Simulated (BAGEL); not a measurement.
# RI-MP2/def2-SVP (density fitting with cc-pvqz-jkfit) run of GeF4 (tetrafluorogermane)

Aim: the energy change on altering one bond length of GeF4 (tetrafluorogermane) at RI-MP2/def2-SVP (density fitting with cc-pvqz-jkfit), from 2 runs. 

Program for the calculation: BAGEL 1.2.2.

8 further runs of the same task are left out: 6 that didn't finish, 2 set aside as unsound or not needed.

### Step 1. Starting point

GeF4: 5 atoms, total charge 0, spin state singlet. SMILES: `[F][Ge]([F])([F])[F]`. The shape is that of a PBE0-D4/def2-TZVP optimisation.

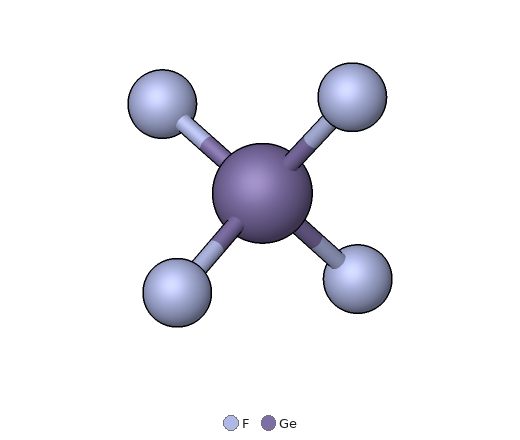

Viewed from a chosen angle; fluorine light blue, germanium purple.

### Step 2. A single-point energy at RI-MP2/def2-SVP (density fitting with cc-pvqz-jkfit)

The input, mp2.json:

```json
{ "bagel" : [

{
  "title" : "molecule",
  "basis" : "svp",
  "df_basis" : "cc-pvqz-jkfit",
  "angstrom" : true,
  "geometry" : [
    { "atom" : "F", "xyz" : [   -0.454480,    0.095450,    1.626500 ] },
    { "atom" : "Ge", "xyz" : [    0.000000,    0.000000,    0.000000 ] },
    { "atom" : "F", "xyz" : [    1.278170,   -1.095570,   -0.164850 ] },
    { "atom" : "F", "xyz" : [   -1.316060,   -0.525960,   -0.923330 ] },
    { "atom" : "F", "xyz" : [    0.492370,    1.526090,   -0.538320 ] }
  ]
},
{
  "title" : "hf",
  "charge" : 0
},
{
  "title" : "mp2",
  "charge" : 0,
  "ncore" : 13
}

]}
```

The run is started by

```
$ BAGEL_NUM_THREADS=1 BAGEL mp2.json > mp2.out
```

The log of the run:

```text
* using 1 threads per process

  ===============================================================
  ===============================================================

  *** Geometry ***

  { "atom" : "F", "xyz" : [     -0.858843,      0.180374,      3.073640 ] },
  { "atom" : "Ge", "xyz" : [      0.000000,      0.000000,      0.000000 ] },
  { "atom" : "F", "xyz" : [      2.415391,     -2.070327,     -0.311521 ] },
  { "atom" : "F", "xyz" : [     -2.486993,     -0.993920,     -1.744841 ] },
  { "atom" : "F", "xyz" : [      0.930444,      2.883892,     -1.017277 ] },

  Number of auxiliary basis functions:      642

  Since a DF basis is specified, we compute 2- and 3-index integrals:
    o Being stored without compression. Storage requirement is 0.040 GB

  Number of basis functions:       88
  Number of electrons      :       68

    * METHOD: MOLECULE                             0.29

  *** RHF ***

  === Nuclear Repulsion ===
   453.5041444937

      * DIIS with orbital gradients will be used.

  === RHF iteration (svp) ===
      0      -2472.33250903          0.02469031           0.11
      1      -2472.53368331          0.01643049           0.11
      2      -2472.67574214          0.00079953           0.11
      3      -2472.67613849          0.00029377           0.11
      4      -2472.67619543          0.00004678           0.10
      5      -2472.67619806          0.00001372           0.10
      6      -2472.67619833          0.00000364           0.11
      7      -2472.67619835          0.00000038           0.10
      8      -2472.67619835          0.00000012           0.11
      9      -2472.67619835          0.00000003           0.11
     10      -2472.67619835          0.00000000           0.11
    * SCF iteration converged.

    * Permanent dipole moment:
           (   -0.000002,     0.000010,    -0.000002) a.u.

    * METHOD: HF                                   1.36

  *** RHF ***

  === Nuclear Repulsion ===
   453.5041444937

      * DIIS with orbital gradients will be used.

  === RHF iteration (svp) ===
      0      -2472.67619835          0.00000000           0.11
    * SCF iteration converged.

    * Permanent dipole moment:
           (   -0.000002,     0.000010,    -0.000002) a.u.

  === DF-MP2 calculation ===

    * freezing 13 orbitals
    * 3-index integral transformation done
    * assembly done

      MP2 correlation energy:   -0.9665813309      0.07

      MP2 total energy:       -2473.6427796789

    * METHOD: MP2                                  0.29

  ===============================================================
```

Wall time 2.1 s (1 thread of Intel Xeon 6975P-C (Granite Rapids), shared host); peak memory 0.17 GiB.

### Step 3. The distorted shape

The input, calc.json:

```json
{ "bagel": [

{
  "title": "molecule",
  "basis": "svp",
  "df_basis": "cc-pvqz-jkfit",
  "angstrom": true,
  "geometry": [
    { "atom": "F", "xyz": [      -0.646188,       0.259770,       1.651225 ] },
    { "atom": "Ge", "xyz": [      -0.191708,       0.164320,       0.024725 ] },
    { "atom": "F", "xyz": [       1.278170,      -1.095570,      -0.164850 ] },
    { "atom": "F", "xyz": [      -1.507768,      -0.361640,      -0.898605 ] },
    { "atom": "F", "xyz": [       0.300662,       1.690410,      -0.513595 ] }
  ]
},

{ "title": "hf" },

{ "title": "mp2", "ncore": 13 }

]}
```

The run is started by

```
$ BAGEL_NUM_THREADS=1 BAGEL calc.json > calc.out
```

The log of the run:

```text
* using 1 threads per process

  ===============================================================
  ===============================================================

  *** Geometry ***

  { "atom" : "F", "xyz" : [     -1.221118,      0.490894,      3.120363 ] },
  { "atom" : "Ge", "xyz" : [     -0.362276,      0.310520,      0.046723 ] },
  { "atom" : "F", "xyz" : [      2.415391,     -2.070327,     -0.311521 ] },
  { "atom" : "F", "xyz" : [     -2.849269,     -0.683401,     -1.698117 ] },
  { "atom" : "F", "xyz" : [      0.568169,      3.194412,     -0.970554 ] },

  Number of auxiliary basis functions:      642

  Since a DF basis is specified, we compute 2- and 3-index integrals:
    o Being stored without compression. Storage requirement is 0.040 GB

  Number of basis functions:       88
  Number of electrons      :       68

    * METHOD: MOLECULE                             0.29

  *** RHF ***

  === Nuclear Repulsion ===
   438.4527745204

      * DIIS with orbital gradients will be used.

  === RHF iteration (svp) ===
      0      -2472.26646640          0.02544838           0.12
      1      -2472.46902046          0.01787522           0.10
      2      -2472.64109088          0.00099209           0.10
      3      -2472.64176343          0.00040148           0.11
      4      -2472.64190249          0.00009961           0.11
      5      -2472.64191557          0.00004252           0.11
      6      -2472.64191771          0.00001694           0.11
      7      -2472.64191819          0.00000347           0.11
      8      -2472.64191820          0.00000125           0.11
      9      -2472.64191821          0.00000057           0.11
     10      -2472.64191821          0.00000017           0.10
     11      -2472.64191821          0.00000008           0.10
     12      -2472.64191821          0.00000002           0.11
     13      -2472.64191821          0.00000001           0.11
    * SCF iteration converged.

    * Permanent dipole moment:
           (    0.297418,    -0.254916,    -0.038363) a.u.

    * METHOD: HF                                   1.67

  *** RHF ***

  === Nuclear Repulsion ===
   438.4527745204

      * DIIS with orbital gradients will be used.

  === RHF iteration (svp) ===
      0      -2472.64191821          0.00000000           0.11
    * SCF iteration converged.

    * Permanent dipole moment:
           (    0.297418,    -0.254916,    -0.038363) a.u.

  === DF-MP2 calculation ===

    * freezing 13 orbitals
    * 3-index integral transformation done
    * assembly done

      MP2 correlation energy:   -0.9747988862      0.06

      MP2 total energy:       -2473.6167170920

    * METHOD: MP2                                  0.29

  ===============================================================
```

Run time: 2.4 s. Hardware: 1 thread of Intel Xeon 6975P-C (Granite Rapids), shared host; peak memory 0.17 GiB.

### Step 4. Results

Level: RI-MP2/def2-SVP (density fitting with cc-pvqz-jkfit), 13 core orbitals frozen.

| quantity | value |
| --- | --- |
| first shape: total energy | -2473.64278 Eh |
| first shape: correlation energy (13 core orbitals frozen) | -966.6 mEh |
| distorted shape: total energy | -2473.61672 Eh |
| distorted shape: correlation energy (13 core orbitals frozen) | -974.8 mEh |
| energy change with the Ge2–F3 bond stretched from 1.691 to 1.945 Å | 0.709 eV |

What this shows: With the Ge2–F3 bond stretched from 1.691 to 1.945 Å the energy rises by 0.71 eV (16.4 kcal/mol). The first shape isn't relaxed at this level, so the change isn't measured from a minimum.
